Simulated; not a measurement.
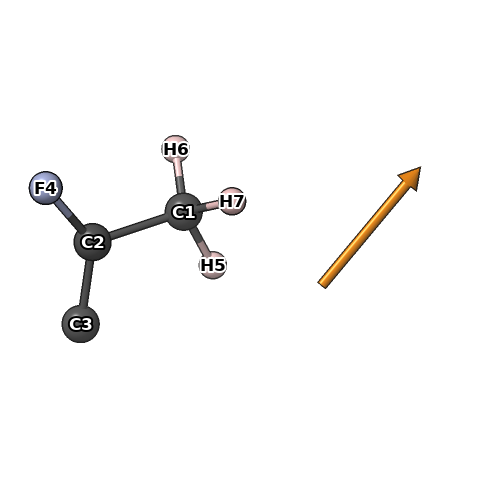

The arrow beside the molecule shows the direction of the dipole moment, from the negative to the positive end (its length means nothing). The computed structure is the end point of a PBE-D4/def2-SVP optimisation. No frequency run is at hand to confirm it as a minimum. Method: RKS PBE-D4/def2-SVP.

Q: How large is the dipole moment?

A: 2.56 D; it points from the side of C3 to the side of H6, H7 (the outermost atoms at the two ends).

The run behind this (7 atoms in its input) needed 13 s on 2 threads of Intel Xeon Platinum 8223CL. The host was shared, and the program was a development build.
